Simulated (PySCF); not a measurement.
# C2H5BrOSi: core binding energies at several levels of theory, part 2 of 4

PySCF 2.14.0. Atoms count from 0. Earlier steps stand in the parts before.

**6. Core-electron binding energies: PBE, X2C**

The job: settings as JSON, then the geometry in Å.

```
{"job": {"kind": "xps", "xc": "PBE"}, "charge": 0, "multiplicity": 1}
O     -0.545153     0.280800    -1.028738
C     -0.526152    -0.679181    -1.756732
C      0.731950    -1.203220    -2.379490
Si     2.213047    -0.137339    -1.888547
Br     3.998395    -1.061554    -2.868622
H     -1.471886    -1.228087    -1.997585
H      0.618919    -1.243629    -3.477621
H      0.886688    -2.253135    -2.071797
H      2.083886     1.251331    -2.401823
H      2.448681    -0.160249    -0.422031
```

With the program's defaults for keys left out, this is: delta-SCF UKS PBE, pcX-2 on the ionised atom, pcseg-1 elsewhere, spin-free X2C.

Standard output:

```text
ground state, core basis on atom 0 (O), 143 functions
  cycle   1  E = -3042.40371684  |g| = 8.74e-01
  cycle   2  E = -3041.20933820  |g| = 2.43e+00
  cycle   3  E = -3042.53105113  |g| = 3.12e-01
  cycle   4  E = -3042.54908314  |g| = 1.61e-01
  cycle   5  E = -3042.55568218  |g| = 2.76e-02
  cycle   6  E = -3042.55587018  |g| = 9.43e-03
  cycle   7  E = -3042.55589328  |g| = 2.69e-03
  cycle   8  E = -3042.55589551  |g| = 5.32e-04
  cycle   9  E = -3042.55589472  |g| = 9.82e-05
  E(ground) = -3042.55965273 Eh
hole in O 1s of atom 0
  cycle   1  E = -3021.97091987  |g| = 2.24e+00
  cycle   2  E = -3019.78370724  |g| = 2.70e+00
  cycle   3  E = -3022.20668498  |g| = 9.34e-01
  cycle   4  E = -3021.41254496  |g| = 1.07e+00
  cycle   5  E = -3022.68199135  |g| = 3.88e-01
  cycle   6  E = -3022.78601419  |g| = 1.31e-01
  cycle   7  E = -3022.79657166  |g| = 5.92e-02
  cycle   8  E = -3022.79706015  |g| = 4.24e-02
  cycle   9  E = -3022.79745263  |g| = 3.19e-02
  cycle  10  E = -3022.78692634  |g| = 1.07e-01
  cycle  11  E = -3022.78272583  |g| = 1.25e-01
  cycle  12  E = -3022.79635715  |g| = 4.67e-02
  cycle  13  E = -3022.79856352  |g| = 1.30e-02
  cycle  14  E = -3022.79875203  |g| = 2.37e-03
  cycle  15  E = -3022.79875774  |g| = 9.63e-04
  cycle  16  E = -3022.79875837  |g| = 2.77e-04
  E(ion) = -3022.80256908 Eh   <S^2> = 0.8106   hole on atom = 1.000   binding energy = 537.618 eV
ground state, core basis on atom 1 (C), 143 functions
  cycle   1  E = -3042.53221550  |g| = 9.92e-02
  cycle   2  E = -3042.52530781  |g| = 2.00e-01
  cycle   3  E = -3042.53268651  |g| = 4.58e-02
  cycle   4  E = -3042.53309107  |g| = 9.02e-03
  cycle   5  E = -3042.53310921  |g| = 7.66e-04
  cycle   6  E = -3042.53311150  |g| = 2.27e-04
  E(ground) = -3042.53705041 Eh
hole in C 1s of atom 1
  cycle   1  E = -3031.21858507  |g| = 1.51e+00
  cycle   2  E = -3024.55936374  |g| = 3.29e+00
  cycle   3  E = -3030.68345066  |g| = 1.34e+00
  cycle   4  E = -3030.44541566  |g| = 1.24e+00
  cycle   5  E = -3031.63777843  |g| = 4.61e-01
  cycle   6  E = -3031.72584640  |g| = 2.13e-01
  cycle   7  E = -3031.74551252  |g| = 1.76e-01
  cycle   8  E = -3030.60908934  |g| = 9.30e-01
  cycle   9  E = -3030.64110626  |g| = 9.14e-01
  cycle  10  E = -3030.64076106  |g| = 9.15e-01
  cycle  11  E = -3030.64057536  |g| = 9.15e-01
  cycle  12  E = -3030.64057844  |g| = 9.13e-01
  cycle  13  E = -3030.64215789  |g| = 9.13e-01
  cycle  14  E = -3030.60964899  |g| = 9.33e-01
  cycle  15  E = -3030.58111412  |g| = 9.52e-01
  cycle  16  E = -3031.75040448  |g| = 1.25e-01
  cycle  17  E = -3031.75691798  |g| = 8.32e-02
  cycle  18  E = -3031.55906852  |g| = 4.27e-01
  cycle  19  E = -3031.56245081  |g| = 4.16e-01
  cycle  20  E = -3031.56780117  |g| = 4.08e-01
  cycle  21  E = -3031.57081456  |g| = 4.02e-01
  cycle  22  E = -3031.58104775  |g| = 3.91e-01
  cycle  23  E = -3031.57806315  |g| = 3.95e-01
  cycle  24  E = -3031.58653969  |g| = 3.86e-01
  cycle  25  E = -3031.58424864  |g| = 3.88e-01
  cycle  26  E = -3031.57687552  |g| = 3.98e-01
  cycle  27  E = -3031.75691086  |g| = 9.40e-02
  cycle  28  E = -3031.56889799  |g| = 4.13e-01
  cycle  29  E = -3031.57472601  |g| = 4.03e-01
  cycle  30  E = -3031.57567052  |g| = 4.02e-01
  cycle  31  E = -3031.58465147  |g| = 3.91e-01
  cycle  32  E = -3031.59465085  |g| = 3.84e-01
  cycle  33  E = -3031.60842528  |g| = 3.75e-01
  cycle  34  E = -3031.57855354  |g| = 3.95e-01
  cycle  35  E = -3031.56899843  |g| = 4.12e-01
  cycle  36  E = -3031.57334343  |g| = 4.04e-01
  cycle  37  E = -3031.56723538  |g| = 4.15e-01
  cycle  38  E = -3031.71119810  |g| = 2.77e-01
  cycle  39  E = -3031.74708780  |g| = 1.45e-01
  cycle  40  E = -3031.75535197  |g| = 9.82e-02
  cycle  41  E = -3031.55980017  |g| = 4.24e-01
  cycle  42  E = -3031.55337627  |g| = 4.33e-01
  cycle  43  E = -3031.55199296  |g| = 4.35e-01
  cycle  44  E = -3031.57688472  |g| = 4.01e-01
  cycle  45  E = -3031.56445660  |g| = 4.12e-01
  cycle  46  E = -3031.57229416  |g| = 4.03e-01
  cycle  47  E = -3031.57072514  |g| = 4.05e-01
  cycle  48  E = -3031.56774111  |g| = 4.08e-01
  cycle  49  E = -3031.75493165  |g| = 1.00e-01
  cycle  50  E = -3031.75629051  |g| = 9.49e-02
hole again with damping 0.5
  cycle   1  E = -3031.21858507  |g| = 1.51e+00
  cycle   2  E = -3024.55936374  |g| = 3.29e+00
  cycle   3  E = -3003.19920282  |g| = 4.67e+00
  cycle   4  E = -2982.12102755  |g| = 7.18e+00
  cycle   5  E = -2957.76569735  |g| = 5.80e+00
  cycle   6  E = -3010.06934730  |g| = 4.92e+00
  cycle   7  E = -3031.10847325  |g| = 1.16e+00
  cycle   8  E = -3031.64067940  |g| = 4.67e-01
  cycle   9  E = -3031.53247853  |g| = 4.71e-01
  cycle  10  E = -3031.70812027  |g| = 3.26e-01
  cycle  11  E = -3031.74342823  |g| = 1.48e-01
  cycle  12  E = -3031.74635502  |g| = 1.50e-01
  cycle  13  E = -3031.57083054  |g| = 4.08e-01
  cycle  14  E = -3031.57221682  |g| = 4.03e-01
  cycle  15  E = -3031.56781744  |g| = 4.09e-01
  cycle  16  E = -3031.56250787  |g| = 4.17e-01
  cycle  17  E = -3031.56295854  |g| = 4.16e-01
  cycle  18  E = -3031.56429335  |g| = 4.15e-01
  cycle  19  E = -3031.75088341  |g| = 1.21e-01
  cycle  20  E = -3031.55806739  |g| = 4.30e-01
  cycle  21  E = -3031.57740500  |g| = 4.00e-01
  cycle  22  E = -3031.62220639  |g| = 3.61e-01
  cycle  23  E = -3031.58489444  |g| = 3.95e-01
  cycle  24  E = -3031.67326393  |g| = 3.12e-01
  cycle  25  E = -3031.59115126  |g| = 3.87e-01
  cycle  26  E = -3031.58511218  |g| = 3.92e-01
  cycle  27  E = -3031.58842313  |g| = 3.90e-01
  cycle  28  E = -3031.59726549  |g| = 3.84e-01
  cycle  29  E = -3031.57361720  |g| = 4.03e-01
  cycle  30  E = -3031.72779646  |g| = 2.36e-01
  cycle  31  E = -3031.75504734  |g| = 9.95e-02
  cycle  32  E = -3031.57991335  |g| = 3.97e-01
  cycle  33  E = -3031.58802682  |g| = 3.92e-01
  cycle  34  E = -3031.62390649  |g| = 3.63e-01
  cycle  35  E = -3031.57946578  |g| = 3.99e-01
  cycle  36  E = -3031.57952945  |g| = 3.99e-01
  cycle  37  E = -3031.58157874  |g| = 3.97e-01
  cycle  38  E = -3031.58299360  |g| = 3.96e-01
  cycle  39  E = -3031.57983551  |g| = 3.96e-01
  cycle  40  E = -3031.58044653  |g| = 3.95e-01
  cycle  41  E = -3031.67091039  |g| = 3.14e-01
  cycle  42  E = -3031.72256069  |g| = 2.39e-01
  cycle  43  E = -3031.74560361  |g| = 1.45e-01
  cycle  44  E = -3031.74871466  |g| = 1.33e-01
  cycle  45  E = -3031.56446169  |g| = 4.22e-01
  cycle  46  E = -3031.54929806  |g| = 4.43e-01
  cycle  47  E = -3031.55080334  |g| = 4.40e-01
  cycle  48  E = -3031.55400563  |g| = 4.36e-01
  cycle  49  E = -3031.55086830  |g| = 4.40e-01
  cycle  50  E = -3031.55508660  |g| = 4.35e-01
  cycle  51  E = -3031.57359650  |g| = 4.09e-01
  cycle  52  E = -3031.57553799  |g| = 4.05e-01
  cycle  53  E = -3031.75342193  |g| = 1.08e-01
  cycle  54  E = -3031.66329328  |g| = 3.21e-01
  cycle  55  E = -3031.56335336  |g| = 4.21e-01
  cycle  56  E = -3031.56473328  |g| = 4.19e-01
  cycle  57  E = -3031.57356905  |g| = 4.05e-01
  cycle  58  E = -3031.57175464  |g| = 4.08e-01
  cycle  59  E = -3031.57293272  |g| = 4.06e-01
  cycle  60  E = -3031.57380405  |g| = 4.05e-01
  cycle  61  E = -3031.57121657  |g| = 4.08e-01
  cycle  62  E = -3031.57011676  |g| = 4.13e-01
  cycle  63  E = -3031.56739260  |g| = 4.17e-01
  cycle  64  E = -3031.62304023  |g| = 4.59e-01
  cycle  65  E = -3031.70185436  |g| = 2.87e-01
  cycle  66  E = -3031.73768477  |g| = 1.83e-01
  cycle  67  E = -3031.56343506  |g| = 4.26e-01
  cycle  68  E = -3031.55158741  |g| = 4.43e-01
  cycle  69  E = -3030.80813687  |g| = 9.32e-01
  cycle  70  E = -3031.55171948  |g| = 4.44e-01
  cycle  71  E = -3031.54902895  |g| = 4.48e-01
  cycle  72  E = -3031.55404711  |g| = 4.41e-01
  cycle  73  E = -3031.55369949  |g| = 4.41e-01
  cycle  74  E = -3031.57148042  |g| = 4.16e-01
  cycle  75  E = -3031.58391429  |g| = 4.01e-01
  cycle  76  E = -3031.74857907  |g| = 1.30e-01
  cycle  77  E = -3031.72242503  |g| = 2.18e-01
  cycle  78  E = -3031.58481388  |g| = 3.95e-01
  cycle  79  E = -3031.57513993  |g| = 4.04e-01
  cycle  80  E = -3031.75422769  |g| = 1.04e-01
hole again, all orbitals by overlap
  cycle   1  E = -3031.21858507  |g| = 1.51e+00
  cycle   2  E = -3029.35400740  |g| = 2.51e+00
  cycle   3  E = -3030.66611344  |g| = 1.52e+00
  cycle   4  E = -3030.97199858  |g| = 1.41e+00
  cycle   5  E = -3031.06685096  |g| = 1.29e+00
  cycle   6  E = -3026.84771140  |g| = 3.38e+00
  cycle   7  E = -3031.69465043  |g| = 4.19e-01
  cycle   8  E = -3031.72058012  |g| = 2.78e-01
  cycle   9  E = -3031.75984754  |g| = 5.44e-02
  cycle  10  E = -3031.76099047  |g| = 2.25e-02
  cycle  11  E = -3031.76121429  |g| = 9.65e-03
  cycle  12  E = -3031.76127544  |g| = 1.95e-03
  cycle  13  E = -3031.76128176  |g| = 7.98e-04
  cycle  14  E = -3031.76128234  |g| = 5.98e-04
  cycle  15  E = -3031.76128348  |g| = 1.98e-04
  E(ion) = -3031.76524740 Eh   <S^2> = 0.7784   hole on atom = 1.000   binding energy = 293.116 eV
ground state, core basis on atom 2 (C), 143 functions
  cycle   1  E = -3042.52928375  |g| = 7.28e-02
  cycle   2  E = -3042.52914698  |g| = 2.99e-02
  cycle   3  E = -3042.52883506  |g| = 4.96e-02
  cycle   4  E = -3042.52931502  |g| = 1.36e-02
  cycle   5  E = -3042.52935349  |g| = 7.04e-04
  cycle   6  E = -3042.52935332  |g| = 1.99e-04
  E(ground) = -3042.53301194 Eh
hole in C 1s of atom 2
  cycle   1  E = -3031.29598292  |g| = 1.53e+00
  cycle   2  E = -3029.14230603  |g| = 2.63e+00
  cycle   3  E = -3031.60876006  |g| = 7.54e-01
  cycle   4  E = -3031.58107457  |g| = 8.38e-01
  cycle   5  E = -3031.84765105  |g| = 1.67e-01
  cycle   6  E = -3031.86203381  |g| = 6.32e-02
  cycle   7  E = -3031.86443919  |g| = 1.26e-02
  cycle   8  E = -3031.86453461  |g| = 3.17e-03
  cycle   9  E = -3031.86454412  |g| = 6.89e-04
  cycle  10  E = -3031.86454316  |g| = 2.53e-04
  E(ion) = -3031.86821617 Eh   <S^2> = 0.7608   hole on atom = 1.000   binding energy = 290.204 eV
ground state, core basis on atom 3 (Si), 154 functions
  cycle   1  E = -3042.59690470  |g| = 2.68e-01
  cycle   2  E = -3042.59677706  |g| = 5.30e-02
  cycle   3  E = -3042.59631112  |g| = 6.30e-02
  cycle   4  E = -3042.59703322  |g| = 2.95e-02
  cycle   5  E = -3042.59719908  |g| = 6.16e-03
  cycle   6  E = -3042.59720780  |g| = 4.76e-04
  E(ground) = -3042.60084205 Eh
hole in Si 1s of atom 3
  cycle   1  E = -2973.73457995  |g| = 4.42e+00
  cycle   2  E = -2972.06033910  |g| = 2.84e+00
  cycle   3  E = -2970.69052839  |g| = 2.17e+00
  cycle   4  E = -2974.64041873  |g| = 5.58e-01
  cycle   5  E = -2974.75126578  |g| = 3.65e-01
  cycle   6  E = -2974.81373091  |g| = 1.36e-01
  cycle   7  E = -2974.82369329  |g| = 6.50e-02
  cycle   8  E = -2974.82461940  |g| = 4.18e-02
  cycle   9  E = -2974.82557307  |g| = 5.90e-03
  cycle  10  E = -2974.82558927  |g| = 2.19e-03
  cycle  11  E = -2974.82559083  |g| = 5.87e-04
  cycle  12  E = -2974.82559128  |g| = 7.58e-05
  E(ion) = -2974.82915038 Eh   <S^2> = 0.7515   hole on atom = 1.000   binding energy = 1844.162 eV
hole in Si 2p of atom 3
  cycle   1  E = -3038.32136367  |g| = 1.23e+00
  cycle   2  E = -3037.06015114  |g| = 1.82e+00
  cycle   3  E = -3038.36152073  |g| = 7.91e-01
  cycle   4  E = -3038.60234950  |g| = 3.57e-01
  cycle   5  E = -3038.63064545  |g| = 2.30e-01
  cycle   6  E = -3038.65567215  |g| = 3.82e-02
  cycle   7  E = -3038.65648855  |g| = 1.26e-02
  cycle   8  E = -3038.65656577  |g| = 4.83e-03
  cycle   9  E = -3038.65658014  |g| = 9.20e-04
  cycle  10  E = -3038.65658015  |g| = 3.53e-04
  E(ion) = -3038.66014761 Eh   <S^2> = 0.7523   hole on atom = 1.002   binding energy = 107.232 eV
  2p3/2 = 106.940 eV   2p1/2 = 107.571 eV
```

Run time: 37 s. Hardware: 1 thread of Arm Neoverse V1, shared host; peak memory 0.49 GiB.

Binding energies by hole, beside the orbital energy of the ground state; the difference holds orbital relaxation and, for a density functional, its self-interaction error:

```tsv
hole	stands for	environment	ΔSCF (eV; 2p as the shell's mean)	−ε (eV)	⟨S²⟩
O1s on O0	O0	aldehyde oxygen	537.62	511.1	0.811
C1s on C1	C1	aldehyde carbonyl carbon	293.12	272.0	0.778
C1s on C2	C2	sp3 CH2 bonded to Si, α to a carbonyl	290.20	269.8	0.761
Si1s on Si3	Si3	silicon bonded to C, Br, 2 H	1844.16	1784.5	0.752
Si2p on Si3	Si3	silicon bonded to C, Br, 2 H	107.15	95.0	0.752
```

With the spin-orbit splitting: Si3 2p3/2 106.94, 2p1/2 107.57 eV. The table gives each 2p level as the mean over the whole 2p shell (two parts 2p3/2, one part 2p1/2), which differs a little from the single hole in the log.

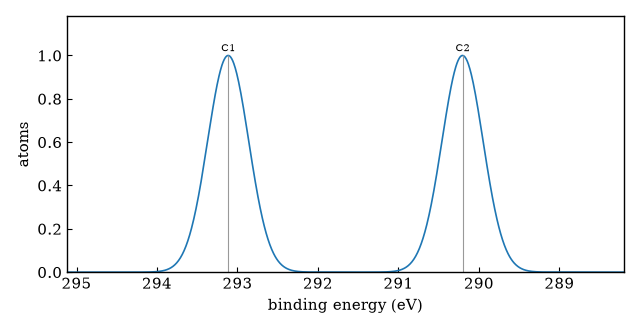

The C1s photoelectron lines, weighted by the number of atoms. Lines are broadened to a width of 0.60 eV (Gaussian).

**7. Core holes by ΔSCF: HF, X2C**

Settings changed since step 6:

```diff
@@ -1,2 +1,2 @@
-{"job": {"kind": "xps", "xc": "PBE"}, "charge": 0, "multiplicity": 1}
+{"job": {"kind": "xps", "xc": "HF"}, "charge": 0, "multiplicity": 1}
 O     -0.545153     0.280800    -1.028738
```

Method: delta-SCF UKS HF, pcX-2 on the ionised atom, pcseg-1 elsewhere, spin-free X2C.

Standard output:

```text
ground state, core basis on atom 0 (O), 143 functions
  cycle   1  E = -3039.83895438  |g| = 7.68e-01
  cycle   2  E = -3039.92134135  |g| = 6.31e-01
  cycle   3  E = -3039.99182971  |g| = 6.87e-02
  cycle   4  E = -3039.99386157  |g| = 2.63e-02
  cycle   5  E = -3039.99417221  |g| = 8.11e-03
  cycle   6  E = -3039.99422479  |g| = 3.67e-03
  cycle   7  E = -3039.99423310  |g| = 1.12e-03
  cycle   8  E = -3039.99423381  |g| = 2.82e-04
  E(ground) = -3039.99423381 Eh
hole in O 1s of atom 0
  cycle   1  E = -3019.40110870  |g| = 2.20e+00
  cycle   2  E = -3019.91161231  |g| = 1.21e+00
  cycle   3  E = -3020.22293776  |g| = 1.16e-01
  cycle   4  E = -3020.22796877  |g| = 3.06e-02
  cycle   5  E = -3020.22864511  |g| = 1.48e-02
  cycle   6  E = -3020.22894438  |g| = 4.82e-03
  cycle   7  E = -3020.22898096  |g| = 2.19e-03
  cycle   8  E = -3020.22898949  |g| = 1.01e-03
  cycle   9  E = -3020.22899142  |g| = 2.94e-04
  E(ion) = -3020.22899142 Eh   <S^2> = 0.7732   hole on atom = 1.000   binding energy = 537.840 eV
ground state, core basis on atom 1 (C), 143 functions
  cycle   1  E = -3039.97166095  |g| = 4.66e-02
  cycle   2  E = -3039.97185922  |g| = 3.10e-02
  cycle   3  E = -3039.97202593  |g| = 4.35e-03
  cycle   4  E = -3039.97203049  |g| = 5.15e-04
  cycle   5  E = -3039.97203065  |g| = 1.72e-04
  E(ground) = -3039.97203065 Eh
hole in C 1s of atom 1
  cycle   1  E = -3028.61095800  |g| = 1.48e+00
  cycle   2  E = -3028.87467282  |g| = 9.17e-01
  cycle   3  E = -3029.12385955  |g| = 2.38e-01
  cycle   4  E = -3029.14450886  |g| = 7.14e-02
  cycle   5  E = -3029.14753304  |g| = 3.07e-02
  cycle   6  E = -3029.14995888  |g| = 2.98e-02
  cycle   7  E = -3029.15092420  |g| = 3.02e-02
  cycle   8  E = -3029.14585343  |g| = 2.47e-02
  cycle   9  E = -3029.14013298  |g| = 1.39e-02
  cycle  10  E = -3029.13972850  |g| = 8.23e-03
[... 30 cycles left out ...]
  cycle  41  E = -3029.13843174  |g| = 7.35e-03
  cycle  42  E = -3029.13957829  |g| = 5.02e-03
  cycle  43  E = -3029.14053143  |g| = 8.10e-03
  cycle  44  E = -3029.13842678  |g| = 7.42e-03
  cycle  45  E = -3029.13890478  |g| = 5.55e-03
  cycle  46  E = -3029.13916543  |g| = 4.97e-03
  cycle  47  E = -3029.13903270  |g| = 5.21e-03
  cycle  48  E = -3029.13912322  |g| = 5.04e-03
  cycle  49  E = -3029.13900586  |g| = 5.29e-03
  cycle  50  E = -3029.13880916  |g| = 5.87e-03
hole again with damping 0.5
  cycle   1  E = -3028.61095800  |g| = 1.48e+00
  cycle   2  E = -3028.87467282  |g| = 9.17e-01
  cycle   3  E = -3029.13931625  |g| = 1.11e-01
  cycle   4  E = -3029.14417357  |g| = 5.34e-02
  cycle   5  E = -3029.14577490  |g| = 3.84e-02
  cycle   6  E = -3029.14799188  |g| = 3.01e-02
  cycle   7  E = -3029.15027449  |g| = 3.00e-02
  cycle   8  E = -3029.15150890  |g| = 3.06e-02
  cycle   9  E = -3029.14349325  |g| = 2.15e-02
  cycle  10  E = -3029.14030611  |g| = 1.31e-02
[... 60 cycles left out ...]
  cycle  71  E = -3029.13947882  |g| = 4.95e-03
  cycle  72  E = -3029.13946042  |g| = 4.93e-03
  cycle  73  E = -3029.13938982  |g| = 4.88e-03
  cycle  74  E = -3029.13946587  |g| = 4.93e-03
  cycle  75  E = -3029.14024973  |g| = 7.02e-03
  cycle  76  E = -3029.13934272  |g| = 4.89e-03
  cycle  77  E = -3029.13855719  |g| = 7.05e-03
  cycle  78  E = -3029.13942612  |g| = 4.96e-03
  cycle  79  E = -3029.13932702  |g| = 4.92e-03
  cycle  80  E = -3029.13919141  |g| = 5.01e-03
hole again, all orbitals by overlap
  cycle   1  E = -3028.61095800  |g| = 1.48e+00
  cycle   2  E = -3028.87467282  |g| = 9.17e-01
  cycle   3  E = -3029.13931625  |g| = 1.11e-01
  cycle   4  E = -3029.14417357  |g| = 5.34e-02
  cycle   5  E = -3029.14577490  |g| = 3.84e-02
  cycle   6  E = -3029.14799188  |g| = 3.01e-02
  cycle   7  E = -3029.15027449  |g| = 3.00e-02
  cycle   8  E = -3029.15150890  |g| = 3.06e-02
  cycle   9  E = -3029.14349325  |g| = 2.15e-02
  cycle  10  E = -3029.14030611  |g| = 1.31e-02
[... 60 cycles left out ...]
  cycle  71  E = -3029.13947882  |g| = 4.95e-03
  cycle  72  E = -3029.13946042  |g| = 4.93e-03
  cycle  73  E = -3029.13938982  |g| = 4.88e-03
  cycle  74  E = -3029.13946587  |g| = 4.93e-03
  cycle  75  E = -3029.14024973  |g| = 7.02e-03
  cycle  76  E = -3029.13934272  |g| = 4.89e-03
  cycle  77  E = -3029.13855719  |g| = 7.05e-03
  cycle  78  E = -3029.13942612  |g| = 4.96e-03
  cycle  79  E = -3029.13932702  |g| = 4.92e-03
  cycle  80  E = -3029.13919141  |g| = 5.01e-03
  E(ion) = -3029.13919141 Eh   <S^2> = 0.9014   hole on atom = 1.000   binding energy = 294.777 eV
ground state, core basis on atom 2 (C), 143 functions
  cycle   1  E = -3039.96774912  |g| = 2.76e-02
  cycle   2  E = -3039.96783974  |g| = 4.64e-03
  cycle   3  E = -3039.96784527  |g| = 2.03e-03
  cycle   4  E = -3039.96784628  |g| = 5.22e-04
  cycle   5  E = -3039.96784637  |g| = 2.47e-04
  E(ground) = -3039.96784637 Eh
hole in C 1s of atom 2
  cycle   1  E = -3028.70981142  |g| = 1.50e+00
  cycle   2  E = -3029.04631765  |g| = 8.10e-01
  cycle   3  E = -3029.26422672  |g| = 1.36e-01
  cycle   4  E = -3029.27069390  |g| = 5.59e-02
  cycle   5  E = -3029.27200952  |g| = 1.65e-02
  cycle   6  E = -3029.27244172  |g| = 8.97e-03
  cycle   7  E = -3029.27263141  |g| = 3.28e-03
  cycle   8  E = -3029.27265646  |g| = 1.31e-03
  cycle   9  E = -3029.27266108  |g| = 9.60e-04
  cycle  10  E = -3029.27266405  |g| = 9.10e-04
  cycle  11  E = -3029.27266773  |g| = 8.87e-04
  cycle  12  E = -3029.27267704  |g| = 8.56e-04
  cycle  13  E = -3029.27268644  |g| = 8.68e-04
  cycle  14  E = -3029.27268519  |g| = 8.49e-04
  cycle  15  E = -3029.27269492  |g| = 7.39e-04
  cycle  16  E = -3029.27272841  |g| = 5.95e-04
  cycle  17  E = -3029.27273093  |g| = 3.09e-04
  E(ion) = -3029.27273093 Eh   <S^2> = 0.7963   hole on atom = 1.000   binding energy = 291.029 eV
ground state, core basis on atom 3 (Si), 154 functions
  cycle   1  E = -3040.03443449  |g| = 7.39e-02
  cycle   2  E = -3040.03467839  |g| = 9.81e-03
  cycle   3  E = -3040.03469568  |g| = 4.45e-03
  cycle   4  E = -3040.03470027  |g| = 1.33e-03
  cycle   5  E = -3040.03470075  |g| = 4.15e-04
  E(ground) = -3040.03470075 Eh
hole in Si 1s of atom 3
  cycle   1  E = -2971.04396228  |g| = 4.32e+00
  cycle   2  E = -2971.95674534  |g| = 1.05e+00
  cycle   3  E = -2972.08931758  |g| = 1.38e-01
  cycle   4  E = -2972.09780272  |g| = 3.92e-02
  cycle   5  E = -2972.09872908  |g| = 6.85e-03
  cycle   6  E = -2972.09879355  |g| = 3.76e-03
  cycle   7  E = -2972.09881090  |g| = 2.14e-03
  cycle   8  E = -2972.09882207  |g| = 1.04e-03
  cycle   9  E = -2972.09882571  |g| = 5.14e-04
  cycle  10  E = -2972.09882658  |g| = 2.01e-04
  E(ion) = -2972.09882658 Eh   <S^2> = 0.7555   hole on atom = 1.000   binding energy = 1848.629 eV
hole in Si 2p of atom 3
  cycle   1  E = -3035.75835455  |g| = 1.21e+00
  cycle   2  E = -3036.02575601  |g| = 4.47e-01
  cycle   3  E = -3036.08015554  |g| = 5.67e-02
  cycle   4  E = -3036.08213467  |g| = 1.90e-02
  cycle   5  E = -3036.08249575  |g| = 7.50e-03
  cycle   6  E = -3036.08263727  |g| = 4.96e-03
  cycle   7  E = -3036.08267723  |g| = 3.04e-03
  cycle   8  E = -3036.08270201  |g| = 1.45e-03
  cycle   9  E = -3036.08270664  |g| = 7.02e-04
  cycle  10  E = -3036.08270729  |g| = 2.20e-04
  E(ion) = -3036.08270729 Eh   <S^2> = 0.7679   hole on atom = 1.002   binding energy = 107.539 eV
  2p3/2 = 107.315 eV   2p1/2 = 107.910 eV
```

Wall time 95 s (1 thread of Arm Neoverse V1, shared host); peak memory 0.54 GiB.

**What went wrong.** The run did not converge. Numbers from the part that failed are no properties of the molecule.

[end of part 2 of 4]
